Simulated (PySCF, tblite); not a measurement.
# C₆H₉ClGeO₂: geometry, infrared bands and NMR shifts

Wanted: the infrared bands and NMR shifts of C₆H₉ClGeO₂ (`CO[C](=O)[GeH2][C]#CCCCl`), by calculation.

The runs use tblite 0.8.0 and PySCF 2.14.0, with density-fitted response routines of our own; the level of theory stands in each step. All values are computed, except where a source is named. Atoms are numbered from 0 throughout.

## Step 1: Starting geometry

19 atoms, charge 0, multiplicity 1; geometry from: force field or distance geometry start.

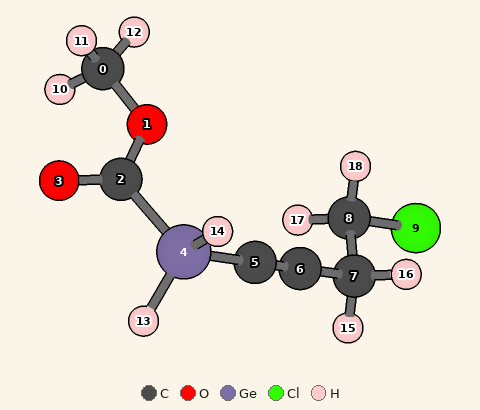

As it starts; carbon dark grey, oxygen red, germanium purple, chlorine green, hydrogen pink, atoms numbered; sticks join atoms by distance.

## Step 2: Geometry optimisation with GFN2-xTB

What the job is given:

```
{"job": {"kind": "relax", "xc": "GFN2-xTB", "basis": "xTB"}, "charge": 0, "multiplicity": 1}
C      2.638800     1.529300     1.440600
O      1.979600     0.561600     0.622400
C      2.233400    -0.815500     0.773100
O      3.053700    -1.236400     1.605000
Ge     1.315300    -2.048700    -0.372900
C     -0.367300    -1.323600    -0.873300
C     -1.428800    -0.853300    -1.184000
C     -2.721000    -0.280600    -1.550900
C     -2.824000     1.157000    -1.077900
Cl    -4.412300     1.842900    -1.534900
H      2.381200     1.360000     2.509400
H      3.726200     1.476200     1.297800
H      2.271600     2.543100     1.157700
H      1.106800    -3.389500     0.362900
H      2.163900    -2.278700    -1.651200
H     -3.536800    -0.891400    -1.080600
H     -2.831200    -0.323500    -2.656800
H     -2.731100     1.202600     0.026900
H     -2.027700     1.777700    -1.536400
```

On the command line:

```bash
$ OMP_NUM_THREADS=1 python probes_run.py task.json out
```

The driver reads the jobs from task.json and runs them one after another.

Standard output:

```text
step      E/eV     max force
  0    -869.64662    4.020
  1    -869.80445    3.497
  2    -869.90398    1.375
  3    -869.91318    1.563
  4    -869.94397    0.442
  5    -869.96710    0.503
  6    -869.98604    0.519
  7    -869.99852    0.278
  8    -870.00455    0.147
  9    -870.00797    0.168
 10    -870.01054    0.170
 11    -870.01265    0.116
 12    -870.01427    0.086
 13    -870.01554    0.113
 14    -870.01659    0.105
 15    -870.01741    0.073
 16    -870.01802    0.047
 17    -870.01848    0.055
 18    -870.01888    0.058
 19    -870.01925    0.054
 20    -870.01963    0.051
 21    -870.02007    0.052
 22    -870.02048    0.051
 23    -870.02076    0.040
 24    -870.02094    0.028
 25    -870.02111    0.040
 26    -870.02136    0.047
 27    -870.02168    0.050
 28    -870.02202    0.041
 29    -870.02233    0.039
 30    -870.02263    0.039
 31    -870.02295    0.049
 32    -870.02323    0.044
 33    -870.02341    0.033
 34    -870.02353    0.031
 35    -870.02365    0.030
 36    -870.02379    0.032
 37    -870.02396    0.031
 38    -870.02413    0.029
 39    -870.02426    0.033
 40    -870.02436    0.029
 41    -870.02445    0.022
 42    -870.02455    0.031
 43    -870.02466    0.034
 44    -870.02476    0.028
 45    -870.02485    0.025
 46    -870.02493    0.022
 47    -870.02502    0.031
 48    -870.02513    0.032
 49    -870.02524    0.030
 50    -870.02533    0.022
 51    -870.02538    0.023
 52    -870.02543    0.024
 53    -870.02549    0.016
 54    -870.02554    0.016
 55    -870.02559    0.016
 56    -870.02564    0.026
 57    -870.02572    0.031
 58    -870.02582    0.025
 59    -870.02592    0.024
 60    -870.02599    0.024
 61    -870.02606    0.022
 62    -870.02614    0.025
 63    -870.02623    0.023
 64    -870.02633    0.030
 65    -870.02645    0.038
 66    -870.02664    0.037
 67    -870.02691    0.039
 68    -870.02722    0.037
 69    -870.02748    0.032
 70    -870.02772    0.035
 71    -870.02799    0.041
 72    -870.02816    0.138
 73    -870.02855    0.042
 74    -870.02876    0.027
 75    -870.02897    0.052
 76    -870.02905    0.033
 77    -870.02928    0.025
 78    -870.02938    0.022
 79    -870.02943    0.018
 80    -870.02949    0.022
 81    -870.02957    0.035
 82    -870.02967    0.026
 83    -870.02971    0.016
 84    -870.02976    0.015
 85    -870.02982    0.019
 86    -870.02990    0.025
 87    -870.02997    0.022
 88    -870.03001    0.012
 89    -870.03004    0.010
 90    -870.03006    0.012
 91    -870.03010    0.018
 92    -870.03016    0.022
 93    -870.03023    0.022
 94    -870.03032    0.022
 95    -870.03039    0.023
 96    -870.03045    0.019
 97    -870.03049    0.012
 98    -870.03051    0.007
```

Step by step: (not every step is listed)

| step | energy from step 0 (eV) | largest force (eV/Å) |
| --- | --- | --- |
| 0 | 0.0000 | 4.0202 |
| 1 | -0.1578 | 3.4974 |
| 2 | -0.2574 | 1.3751 |
| 3 | -0.2666 | 1.5629 |
| 4 | -0.2974 | 0.4421 |
| 5 | -0.3205 | 0.5029 |
| 6 | -0.3394 | 0.5194 |
| 7 | -0.3519 | 0.2776 |
| 8 | -0.3579 | 0.1472 |
| 16 | -0.3714 | 0.0474 |
| 24 | -0.3743 | 0.0277 |
| 32 | -0.3766 | 0.0442 |
| 40 | -0.3777 | 0.0294 |
| 48 | -0.3785 | 0.0318 |
| 56 | -0.3790 | 0.0264 |
| 64 | -0.3797 | 0.0304 |
| 72 | -0.3815 | 0.1376 |
| 80 | -0.3829 | 0.0222 |
| 88 | -0.3834 | 0.0115 |
| 93 | -0.3836 | 0.0225 |
| 94 | -0.3837 | 0.0218 |
| 95 | -0.3838 | 0.0227 |
| 96 | -0.3838 | 0.0192 |
| 97 | -0.3839 | 0.0124 |
| 98 | -0.3839 | 0.0070 |

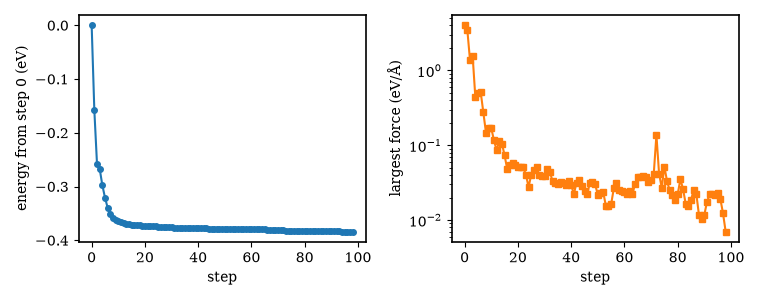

Energy and force, step by step.

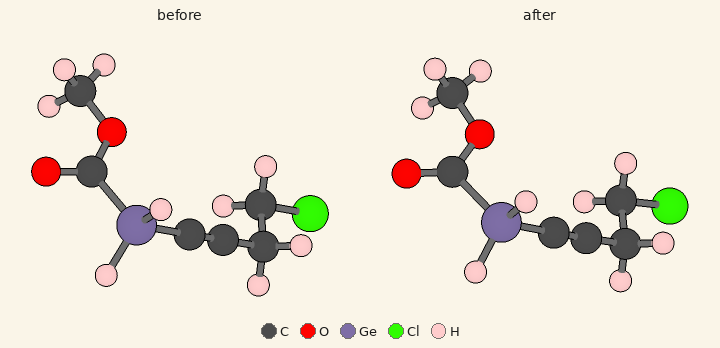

Before and after, at one scale.

Close pairs (by a distance rule), those that changed most:

```csv
bond,before (Å),after (Å),change (Å)
O1–C2,1.408,1.329,-0.079
C2–Ge4,1.918,1.988,+0.070
Ge4–H14,1.551,1.501,-0.051
Ge4–H13,1.544,1.498,-0.046
C2–O3,1.242,1.199,-0.043
C7–H15,1.122,1.093,-0.029
C0–H12,1.115,1.087,-0.028
C0–H10,1.112,1.091,-0.021
```

The next job starts from the end point, and lists it.

## Step 3: Vibrational analysis with GFN2-xTB

What the job is given:

```
{"job": {"kind": "ir", "xc": "GFN2-xTB", "basis": "xTB"}, "charge": 0, "multiplicity": 1}
C      2.501742     1.481000     1.288047
O      1.993862     0.413616     0.490305
C      2.188210    -0.826317     0.927425
O      2.756628    -1.116056     1.942862
Ge     1.374295    -2.058560    -0.403028
C     -0.316780    -1.356084    -0.882869
C     -1.388241    -0.874305    -1.156600
C     -2.665829    -0.273670    -1.488808
C     -2.702930     1.169877    -0.996307
Cl    -4.254373     1.938505    -1.435605
H      2.219393     1.331973     2.331712
H      3.590350     1.516629     1.214779
H      2.065035     2.395985     0.896183
H      1.219339    -3.439578     0.155829
H      2.212689    -2.119661    -1.646260
H     -3.469750    -0.849358    -1.022685
H     -2.807844    -0.301501    -2.572416
H     -2.616285     1.216865     0.089232
H     -1.909313     1.759891    -1.454857
```

Standard output:

```text
mode    cm-1     km/mol
  1      10.3      1.73
  2      12.7      1.29
  3      25.4      0.64
  4      44.6      0.12
  5      55.3      1.90
  6      81.0      0.01
  7     145.1      3.25
  8     147.7      0.44
  9     168.9      1.98
 10     222.3      1.33
 11     247.7     33.46
 12     293.4     14.81
 13     317.5      0.53
 14     329.3     12.48
 15     386.7     13.31
 16     409.9     63.87
 17     503.8     49.37
 18     547.0     24.82
 19     630.6     78.94
 20     666.4    253.69
 21     742.6      4.31
 22     773.0     11.75
 23     780.5      5.51
 24     812.9    207.76
 25     968.2     13.46
 26     986.3      0.22
 27    1030.8      1.74
 28    1077.0      1.76
 29    1105.0     10.70
 30    1106.4    127.50
 31    1117.7     24.65
 32    1155.9     41.99
 33    1218.1      9.99
 34    1226.8      0.82
 35    1296.4     21.72
 36    1380.2      6.16
 37    1438.4      4.68
 38    1441.9      3.93
 39    1443.0      4.76
 40    1459.0      3.85
 41    1759.0    448.21
 42    1977.5    269.51
 43    2036.5    442.41
 44    2297.7    123.19
 45    2958.8      3.34
 46    2971.0     14.69
 47    2984.1     15.38
 48    2985.3      6.89
 49    2986.9      6.88
 50    2993.6     11.16
 51    3044.2      7.06
```

The strongest bands and the atoms that carry them (share of the mass-weighted mode):

```
cm⁻¹  km/mol                                atoms
 631    78.9                             H13 76 %
 666   253.7          H14 65 %, C2 15 %, H13 13 %
 813   207.8                   H13 50 %, H14 46 %
1106   127.5  C2 29 %, O1 29 %, C0 13 %, H10 11 %
1759   448.2                     C2 60 %, O3 39 %
1978   269.5                   H14 72 %, H13 27 %
2036   442.4                   H13 71 %, H14 27 %
2298   123.2                     C6 54 %, C5 45 %
```

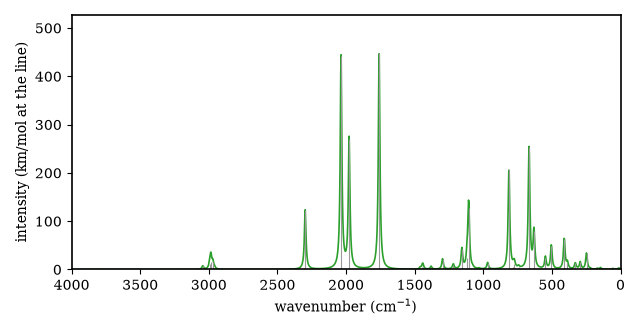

The infrared spectrum from these modes, unscaled. Lines are broadened to a width of 14 cm⁻¹ (Lorentzian).

## Step 4: NMR shieldings: PBE0/pcSseg-1

Settings changed since step 3:

```diff
@@ -1,2 +1,2 @@
-{"job": {"kind": "ir", "xc": "GFN2-xTB", "basis": "xTB"}, "charge": 0, "multiplicity": 1}
+{"job": {"kind": "nmr", "xc": "PBE0", "basis": "pcSseg-1"}, "charge": 0, "multiplicity": 1}
 C      2.501742     1.481000     1.288047
```

Method: GIAO PBE0/pcSseg-1 NMR shielding, non-relativistic, gas phase.

Standard output:

```text
coarse grid: 77424 points
cycle   1  E = -2920.3094616548  dE =  7.482e-01  |g| = 1.242e+00  |ddm| = 4.599e+00
cycle   2  E = -2919.9147933401  dE =  3.947e-01  |g| = 1.885e+00  |ddm| = 2.073e+00
cycle   3  E = -2920.4751684630  dE = -5.604e-01  |g| = 4.490e-01  |ddm| = 1.463e+00
cycle   4  E = -2920.5088520454  dE = -3.368e-02  |g| = 1.343e-01  |ddm| = 3.487e-01
cycle   5  E = -2920.5114752329  dE = -2.623e-03  |g| = 4.763e-02  |ddm| = 1.162e-01
cycle   6  E = -2920.5118414585  dE = -3.662e-04  |g| = 1.465e-02  |ddm| = 3.778e-02
cycle   7  E = -2920.5118777585  dE = -3.630e-05  |g| = 7.216e-03  |ddm| = 1.485e-02
cycle   8  E = -2920.5118893808  dE = -1.162e-05  |g| = 1.174e-03  |ddm| = 5.498e-03
cycle   9  E = -2920.5118896394  dE = -2.586e-07  |g| = 2.648e-04  |ddm| = 1.106e-03
final grid: 162800 points
cycle  10  E = -2920.5119609755  dE = -8.668e-09  |g| = 4.285e-04  |ddm| = 2.329e-03
cycle  11  E = -2920.5119608601  dE =  1.154e-07  |g| = 8.707e-04  |ddm| = 9.217e-04
cycle  12  E = -2920.5119610135  dE = -1.534e-07  |g| = 7.558e-05  |ddm| = 5.971e-04
cycle  13  E = -2920.5119610148  dE = -1.246e-09  |g| = 1.283e-05  |ddm| = 7.619e-05
cycle  14  E = -2920.5119610148  dE = -2.819e-11  |g| = 5.841e-06  |ddm| = 1.555e-05
converged SCF energy = -2920.5119610148

GIAO shielding tensors (ppm)
atom      isotropic    diamagn.    paramagn.     s11        s22        s33       span
  0 C      134.140     244.013    -109.874    101.120    121.745    179.554     78.435
  1 O      116.587     404.927    -288.340    -77.912    207.977    219.696    297.607
  2 C        4.515     255.230    -250.715    -93.199     40.321     66.423    159.621
  3 O     -167.737     402.673    -570.410   -516.712   -256.977    270.478    787.190
  4 Ge    1568.196    2752.820   -1184.623   1493.588   1593.780   1617.221    123.633
  5 C      103.017     272.410    -169.393     14.872     28.117    266.063    251.192
  6 C       74.163     269.216    -195.054    -25.971    -23.438    271.897    297.869
  7 C      159.660     256.848     -97.188    138.016    157.504    183.460     45.445
  8 C      138.517     245.798    -107.281    110.052    133.688    171.810     61.757
  9 Cl     848.467    1143.553    -295.086    671.666    789.319   1084.416    412.750
 10 H       27.321      30.055      -2.734     23.934     25.256     32.772      8.838
 11 H       28.006      27.026       0.979     23.738     25.642     34.637     10.899
 12 H       28.005      30.697      -2.692     23.937     27.143     32.935      8.999
 13 H       27.461      27.428       0.033     20.534     22.543     39.307     18.773
 14 H       27.225      27.539      -0.314     21.127     22.173     38.374     17.247
 15 H       29.041      29.599      -0.558     23.679     29.788     33.657      9.978
 16 H       29.039      28.982       0.057     23.667     29.862     33.588      9.920
 17 H       28.084      31.294      -3.210     22.015     28.701     33.535     11.519
 18 H       28.056      31.004      -2.948     21.874     28.695     33.599     11.724
```

Run time: 2 min. Hardware: 1 thread of Arm Neoverse N1, shared host; peak memory 1.1 GiB.

The references, computed at this level on geometries of the same kind, shield at (ppm): 1H TMS 31.72, 13C TMS 186.9, 17O H2O 336.1, 73Ge GeMe4 1331, 35Cl HCl 950. Their shielding less the atom's gives the shift. The references are single molecules in the gas phase, so shifts against H2O, NH3, PH3, H3PO4 or CFCl3 are not on the usual liquid scales and can be off by tens of ppm. Atoms listed in one row are averaged.

| atoms | environment | σ (ppm) | δ (ppm) |
| --- | --- | --- | --- |
| C2 | carbonyl carbon | 4.5 | 182.4 |
| C6 | alkyne carbon | 74.2 | 112.8 |
| C5 | alkyne carbon | 103.0 | 83.9 |
| C0 | methyl carbon bonded to O | 134.1 | 52.8 |
| C8 | sp3 CH2 bonded to Cl | 138.5 | 48.4 |
| C7 | propargylic sp3 CH2 | 159.7 | 27.3 |
| H13, H14 | hydrogen on a germanium bonded to 2 C | 27.34 | 4.37 |
| H10, H11, H12 | hydrogen on a methyl carbon bonded to O | 27.78 | 3.94 |
| H17, H18 | hydrogen on an sp3 CH2 bonded to Cl | 28.07 | 3.65 |
| H15, H16 | hydrogen on a propargylic sp3 CH2 | 29.04 | 2.68 |
| O3 | ester carbonyl oxygen | -167.7 | 503.8 |
| O1 | ester alkoxy oxygen | 116.6 | 219.5 |
| Ge4 | germanium bonded to 2 C, 2 H | 1568 | -237 |
| Cl9 | chlorine bonded to C | 848 | 101 |

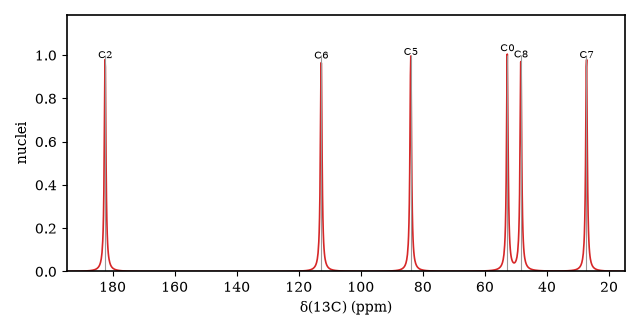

13C lines at the computed shifts, without couplings. Lines are broadened to a width of 0.62 ppm (Lorentzian).

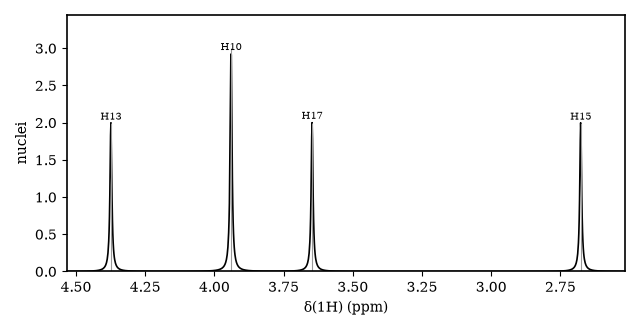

1H lines at the computed shifts, without couplings. Lines are broadened to a width of 0.01 ppm (Lorentzian).

Charges from the same density, by scheme (e):

```csv
atoms,Mulliken,IAO,Hirshfeld,ESP fit
C0,-0.04,-0.22,-0.03,-0.26
O1,-0.45,-0.33,-0.10,-0.31
C2,0.20,0.31,0.13,0.65
O3,-0.39,-0.44,-0.25,-0.51
Ge4,0.64,0.63,0.35,0.13
C5,-0.41,-0.34,-0.18,-0.22
C6,-0.11,-0.02,-0.03,-0.08
C7,-0.14,-0.28,-0.06,0.08
C8,-0.20,-0.23,-0.02,-0.28
Cl9,-0.16,-0.12,-0.08,-0.16
```

ESP fit charges:

C0 -0.26; O1 -0.31; C2 0.65; O3 -0.51; Ge4 0.13; C5 -0.22; C6 -0.08; C7 0.08; C8 -0.28; Cl9 -0.16; H10 0.15; H11 0.15; H12 0.15; H13 0.00; H14 -0.01; H15 0.08; H16 0.09; H17 0.18; H18 0.18

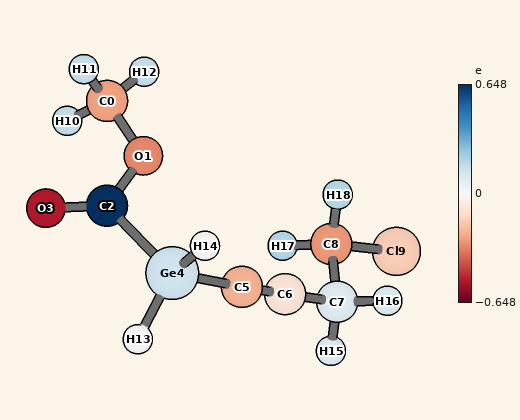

ESP fit charges, as colours on the atoms.

Mayer bond orders: C0–O1 0.85, O1–C2 1.07, C2–O3 1.90, C2–Ge4 0.74, Ge4–C5 0.85, C5–C6 2.74, C6–C7 1.11, C7–C8 1.02, C8–Cl9 0.99.

## Step 5: What came out

| quantity | value |
| --- | --- |
| strongest single infrared mode (GFN2-xTB) | 1759 cm⁻¹, 448 km/mol |
| zero-point energy (GFN2-xTB) | 81.2 kcal/mol |
| 13C shifts against TMS (PBE0/pcSseg-1) | 182.4, 112.8, 83.9, 52.8, 48.4, 27.3 ppm |
| 1H shifts against TMS (PBE0/pcSseg-1, means over atoms taken as alike) | 4.37, 3.94, 3.65, 2.68 ppm |
| 17O shifts against H2O (PBE0/pcSseg-1) | 503.8, 219.5 ppm |
| 73Ge shifts against GeMe4 (PBE0/pcSseg-1) | -237 ppm |
| 35Cl shifts against HCl (PBE0/pcSseg-1) | 101 ppm |

The optimisation took 98 steps and gained 0.384 eV; among the close pairs (by a distance rule), O1–C2 changed most, from 1.408 to 1.329 Å. All 51 modes are real, so the xTB geometry is a minimum. The strongest single mode, at 1759 cm⁻¹, moves mainly C2 and O3. GFN2-xTB is a fitted tight-binding method: band positions and strengths are rough. Its intensities can rank the bands wrongly. At PBE0/pcSseg-1: Shielding is most anisotropic at O3 (span 787 ppm, paramagnetic term -570 ppm). Spin-orbit coupling is left out, which matters for shieldings and couplings at and beside the heavy atoms.
